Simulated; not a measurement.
F$_{3}$GeH (SMILES [F][GeH]([F])[F])

Input

```
crystal:
  periodic: [false, false, false]
  atoms:
    - {symbol: F, position_ang: [-0.249762, -0.734065, 1.483023]}
    - {symbol: Ge, position_ang: [0.095565, -0.008659, -0.023333]}
    - {symbol: F, position_ang: [-0.673062, 1.515692, -0.011289]}
    - {symbol: F, position_ang: [-0.708078, -0.943959, -1.203991]}
    - {symbol: H, position_ang: [1.585239, 0.097291, -0.285708]}
basis:
  gaussian: {orbitals: def2-TZVPP}
hamiltonian: {xc: pbe0, dispersion: d4}
output: {orbitals: {seedname: orbitals}}
```

Run with:

```sh
dft run in.yaml --threads 2 --pin off --events-out ev --progress --plain --max-ram 22528MiB --backend cpu
```

Geometry: PBE0-D4/def2-TZVP.

Theory: RKS PBE0-D4/def2-TZVPP.

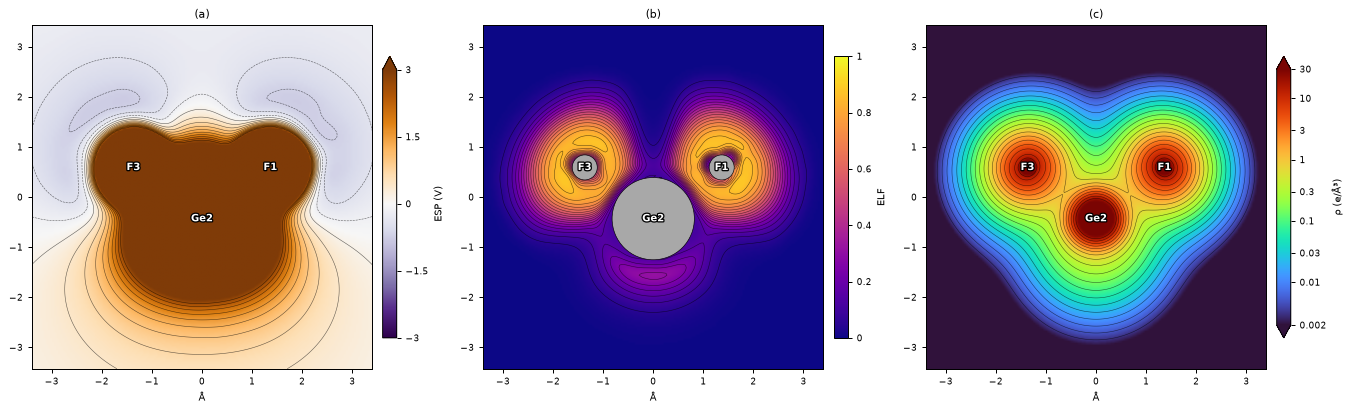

Figure 1. (a) molecular electrostatic potential; (b) electron localisation function; (c) total electron density on the plane of atoms F1, Ge2 and F3. Grey discs cover the atomic cores in the ELF map.

What does the map show?

Answer. Atoms in the plane: F and Ge. Ge–F (1.71 Å): ρ is about 1.1 e/Å³ halfway; the ELF peaks at about 0.80 in the valence shell of F, 0.5 Å from its nucleus, and is about 0.20 at the midpoint. The ELF also peaks beside F3 and F1, away from the bonds: lone-pair regions. In this plane, outside the dense part of the molecule, the potential is most negative (−0.8 V) near F1 and F3.

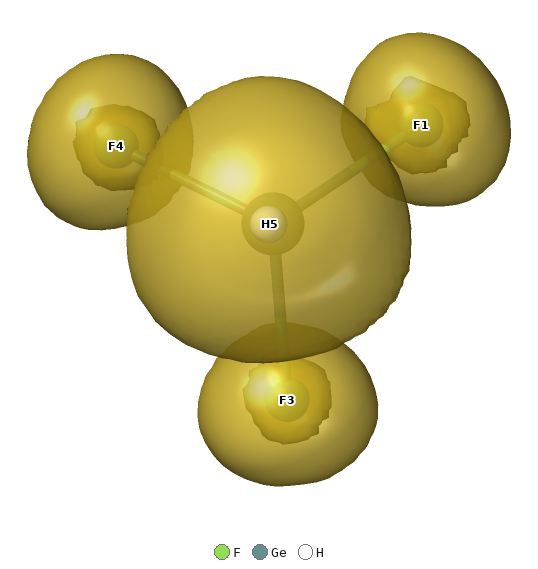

Figure 2. Isosurface of the ELF at 0.75 (yellow), seen across its widest extent. Core shells and regions of very low density are left out.

Where are the electrons localised?

Answer. At this value the surface marks out one region around a hydrogen nucleus and three regions wrapped around F (the valence shell of each). Profiles from the grid: Ge–H (1.52 Å): the ELF climbs to about 1 towards the hydrogen.

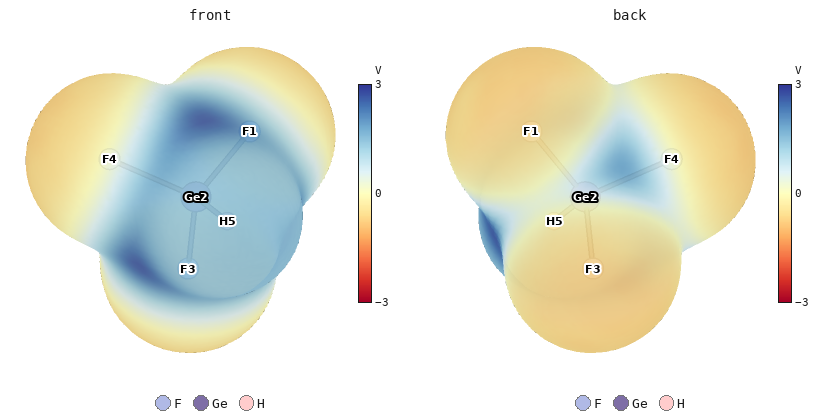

Figure 3. The molecular electrostatic potential painted on the density surface at 0.002 e/bohr³, seen from the front and from behind; red is negative and blue positive.

Describe the electrostatic potential map.

Answer. The most negative region (about −0.8 V) lies over F1, F3 and F4, the most positive (about +2.6 V) over Ge2.

Timing: a run of the PBE0-D4/def2-TZVPP single point behind this (5 atoms in its input) needed 1.6 s of wall time on 2 threads of AMD EPYC 7R13. The host was shared, and the program was a development build.
